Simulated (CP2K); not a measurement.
# GaF (SMILES [F][Ga]): PM3

What is the vertical ionisation energy of GaF at PM3? 

Program for the calculation: CP2K 2026.2.

8 further runs of the same task are left out: 6 that didn't finish, 2 set aside as unsound or not needed.

## 1. The system as given

GaF has 2 atoms, charge 0, and is taken as a singlet. As SMILES, `[F][Ga]`. The coordinates come from a PBE0-D4/def2-TZVP relaxation.

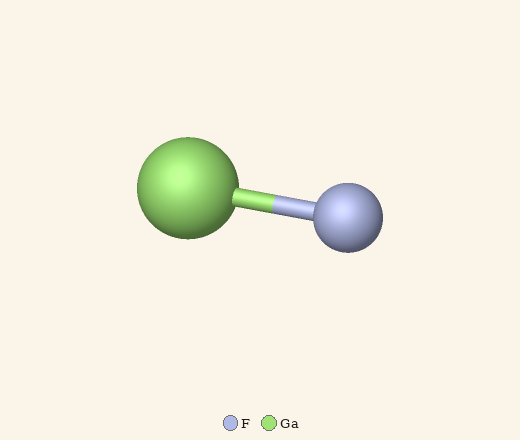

The structure, seen from a chosen angle (fluorine light blue, gallium green).

## 2. A single-point energy at PM3

File calc.inp:

```
&GLOBAL
  PROJECT_NAME calc
  RUN_TYPE ENERGY
  PRINT_LEVEL MEDIUM
&END GLOBAL
&FORCE_EVAL
  METHOD Quickstep
  &DFT
    &QS
      METHOD PM3
      EPS_DEFAULT 1.0E-10
      &SE
        &COULOMB
          CUTOFF [angstrom] 50
          RC_RANGE [angstrom] 0
        &END COULOMB
        &EXCHANGE
          CUTOFF [angstrom] 50
          RC_RANGE [angstrom] 0
        &END EXCHANGE
      &END SE
    &END QS
    &POISSON
      PERIODIC NONE
      POISSON_SOLVER ANALYTIC
    &END POISSON
    &SCF
      SCF_GUESS ATOMIC
      EPS_SCF 1.0E-06
      MAX_SCF 150
      ADDED_MOS 4
      &DIAGONALIZATION
        ALGORITHM STANDARD
      &END DIAGONALIZATION
      &MIXING
        METHOD DIRECT_P_MIXING
        ALPHA 0.4
      &END MIXING
    &END SCF
    &PRINT
      &MOMENTS
        PERIODIC F
        REFERENCE COM
        MAX_MOMENT 1
      &END MOMENTS
      &MO ON
        ENERGIES T
        OCCUPATION_NUMBERS T
        NDIGITS 6
        &EACH
          QS_SCF 0
        &END EACH
        ADD_LAST NUMERIC
      &END MO
      &HIRSHFELD OFF
      &END HIRSHFELD
    &END PRINT
  &END DFT
  &SUBSYS
    &CELL
      ABC 8 8 9.8
      PERIODIC NONE
    &END CELL
    &COORD
      UNIT bohr
      F      0.0000000     0.0000000     0.0119053
      Ga     0.0000000     0.0000000     3.3879955
    &END COORD
    &TOPOLOGY
      &CENTER_COORDINATES
      &END CENTER_COORDINATES
    &END TOPOLOGY
  &END SUBSYS
&END FORCE_EVAL
```

The run is started by

```sh
$ OMP_NUM_THREADS=1 cp2k.psmp calc.inp > calc.out
```

Output:

```text
CP2K| version string:                                       CP2K version 2026.2
[...]
 GLOBAL| Method name                                                        CP2K
[...]
 GLOBAL| Run type                                                         ENERGY
[...]
 *** WARNING in qs_environment.F:2210 :: More added MOs requested than     ***
 *** available. The full set of unoccupied MOs will be used. Use           ***
 *** 'ADDED_MOS -1' to always use all available MOs and to get rid of this ***
[...]
                             - Atoms:                                          2
[...]
                             - Spherical basis functions:                      8
[...]
 Number of electrons:                                                         10
[...]
     1 P_Mix/Diag. 0.40E+00    0.0     1.21381165       -17.4964952539 -1.75E+01
[...]
    15 DIIS/Diag.  0.13E-06    0.0     0.00000025       -18.3929258923 -8.23E-12
  *** SCF run converged in    15 steps ***
  Core-core repulsion energy [eV]:                            128.86585682674132
  Core Hamiltonian energy [eV]:                              -885.56214807528374
  Two-electron integral energy [eV]:                          512.39864909727328
  Electronic energy [eV]:                                    -629.36282352664716
  Total energy [eV]:                                         -500.49696669990578
  Atomic reference energy [eV]:                               498.50035405674072
  Heat of formation [kcal/mol]:                               -46.04298500745941
[...]
 SE_DIPOLE| Moment [Debye]         -0.00000000       0.00000000      -3.86320235
 SE_DIPOLE| Derivative [a.u.]       0.00000000       0.00000000       0.00000000
 ENERGY| Total FORCE_EVAL ( QS ) energy [hartree]            -18.392925892275645
[...]
```

Run time: 0.26 s. Hardware: 1 thread of Arm Neoverse V1, shared host.

## 3. The doublet cation, same level

File molecule.inp:

```
&GLOBAL
    PROJECT_NAME molecule
    RUN_TYPE ENERGY
    PRINT_LEVEL MEDIUM
&END GLOBAL

&FORCE_EVAL
    METHOD QS
    &DFT
        CHARGE 1
        MULTIPLICITY 2
        UKS T
        &QS
            METHOD PM3
            EPS_DEFAULT 1.0E-10
            &SE
                &COULOMB
                    CUTOFF [angstrom] 50
                    RC_RANGE [angstrom] 0
                &END COULOMB
                &EXCHANGE
                    CUTOFF [angstrom] 50
                    RC_RANGE [angstrom] 0
                &END EXCHANGE
            &END SE
        &END QS
        # cluster boundary conditions
        &POISSON
            PERIODIC NONE
            POISSON_SOLVER ANALYTIC
        &END POISSON
        # SCF settings
        &SCF
            SCF_GUESS ATOMIC
            EPS_SCF 1.0E-06
            MAX_SCF 150
            ADDED_MOS 4
            &DIAGONALIZATION
                ALGORITHM STANDARD
            &END DIAGONALIZATION
            &MIXING
                METHOD DIRECT_P_MIXING
                ALPHA 0.4
            &END MIXING
        &END SCF
        &PRINT
            &MOMENTS
                PERIODIC F
                REFERENCE COM
                MAX_MOMENT 1
            &END MOMENTS
            &MO ON
                ENERGIES T
                OCCUPATION_NUMBERS T
                NDIGITS 6
                &EACH
                    QS_SCF 0
                &END EACH
                ADD_LAST NUMERIC
            &END MO
            &HIRSHFELD OFF
            &END HIRSHFELD
        &END PRINT
    &END DFT
    # structure
    &SUBSYS
        # vacuum box
        &CELL
            ABC 8 8 9.8
            PERIODIC NONE
        &END CELL
        &COORD
            UNIT bohr
            F      0.0000000     0.0000000     0.0119053
            Ga     0.0000000     0.0000000     3.3879955
        &END COORD
        &TOPOLOGY
            &CENTER_COORDINATES
            &END CENTER_COORDINATES
        &END TOPOLOGY
    &END SUBSYS
&END FORCE_EVAL
```

The run is started by

```sh
$ OMP_NUM_THREADS=1 cp2k.psmp -i molecule.inp -o molecule.out
```

Output:

```text
CP2K| version string:                                       CP2K version 2026.2
[...]
 GLOBAL| Method name                                                        CP2K
[...]
 GLOBAL| Run type                                                         ENERGY
[...]
 *** WARNING in qs_environment.F:2210 :: More added MOs requested than     ***
 *** available. The full set of unoccupied MOs will be used. Use           ***
 *** 'ADDED_MOS -1' to always use all available MOs and to get rid of this ***
[...]
                             - Atoms:                                          2
[...]
                             - Spherical basis functions:                      8
[...]
 Number of electrons:                                                          5
[...]
     1 P_Mix/Diag. 0.40E+00    0.0     0.66709996       -16.9092294455 -1.69E+01
[...]
    21 DIIS/Diag.  0.87E-06    0.0     0.00000077       -18.0319133245 -1.68E-10
  *** SCF run converged in    21 steps ***
  Core-core repulsion energy [eV]:                            128.86585682674132
  Core Hamiltonian energy [eV]:                              -814.80596214123159
  Two-electron integral energy [eV]:                          390.53358034415527
  Electronic energy [eV]:                                    -619.53917196915393
  Total energy [eV]:                                         -490.67331514241266
  Atomic reference energy [eV]:                               498.50035405674072
  Heat of formation [kcal/mol]:                               180.49581956664784
[...]
 SE_DIPOLE| Moment [Debye]         -0.00000000       0.00000000      -2.13434112
 SE_DIPOLE| Derivative [a.u.]       0.00000000       0.00000000       0.00000000
 ENERGY| Total FORCE_EVAL ( QS ) energy [hartree]            -18.031913324547443
[...]
```

Run time: 0.3 s. Hardware: 1 thread of Arm Neoverse V1, shared host.

## 4. Outcome

At PM3:

| quantity | value |
| --- | --- |
| singlet GaF: total energy | -18.39293 Eh |
| singlet GaF: dipole moment | 3.86 D |
| singlet GaF: HOMO energy | -10.71 eV |
| singlet GaF: LUMO energy | -0.77 eV |
| singlet GaF: HOMO–LUMO gap | 9.94 eV |
| singlet GaF: heat of formation | -46.0 kcal/mol |
| doublet cation: total energy | -18.03191 Eh |
| doublet cation: HOMO energy (highest over α and β) | -19.54 eV |
| doublet cation: LUMO energy (lowest over α and β) | -8.86 eV |
| doublet cation: heat of formation | 180.5 kcal/mol |
| vertical ionisation energy (to the doublet cation) | 9.824 eV |

In words: Removing an electron at fixed nuclei costs 9.82 eV (948 kJ/mol).
